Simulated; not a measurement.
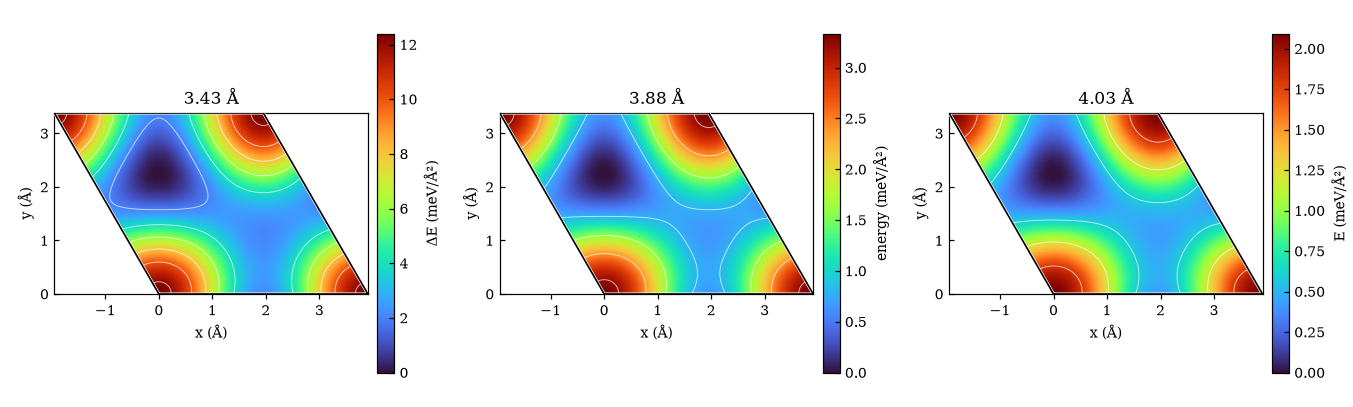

Three maps of one series, each from its own lowest grid point and on its own colour scale; the layer distance changes from map to map. A bilayer of two HfTe₂ sheets of the 1T type (6 atoms in the cell). The upper layer of a bilayer is slid over the lower one; relaxed at each slide: nothing; the origin of the map has Te6 above Te2. Places are given modulo a cell vector. The map is drawn in real space over the plane of the slide. Grid: 6 × 6 points. Energies are in meV/Å², from the lowest grid point. At a held distance the lowest stacking need not be the one that binds best once the distance relaxes. The calculation used an electronic-structure code, DFT PBE+D3(BJ), scalar-relativistic, plane waves, PAW. Settings: cutoff 420 eV, k-mesh 9×9×1, gaussian smearing 0.1 eV, no spin polarisation.

The picture shows a smooth colour map with a few white contour lines, the outline of one cell of the plane. Between grid points the surface is interpolated.

The span runs from the lowest to the highest grid point.

| layer distance | lowest grid point | span (meV/Å²) |
| --- | --- | --- |
| 3.43 Å | Te above Te of a deeper plane, the Hf behind them above Hf | 12.4 |
| 3.88 Å | Te above Te of a deeper plane, the Hf behind them above Hf | 3.3 |
| 4.03 Å | Te above Te of a deeper plane, the Hf behind them above Hf | 2.1 |

### One more map of the series was computed, for the layer distance 3.98 Å. What do you expect for it?

A straight line of ln(span) against the layer distance through the 3 maps has the slope −3.0 per Å (a decay length of 0.34 Å) and gives 2.44 meV/Å² at 3.98 Å. The computed span is 2.44 meV/Å², below the fit by 0 %. The lowest grid point is Te above Te of a deeper plane, the Hf behind them above Hf, as for 3.43 Å, 3.88 Å and 4.03 Å.

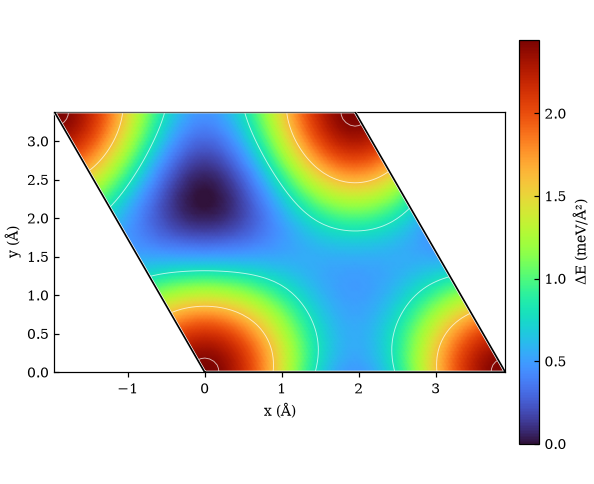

The map for 3.98 Å.

PAW datasets: the set soft_1.

Cost: 4 timed runs behind this (inputs of 6 atoms) took 2.7 to 10 min of wall time each, on 1 to 2 threads of various Arm Neoverse and Intel Xeon processors. Launch command of the longest: `dft run input.yaml --threads 1 --pin off --max-ram 3072MiB --backend cpu --events-out ev --progress --plain --runs-dir out`. The hosts were shared, so the times are rough. The program was a development build.
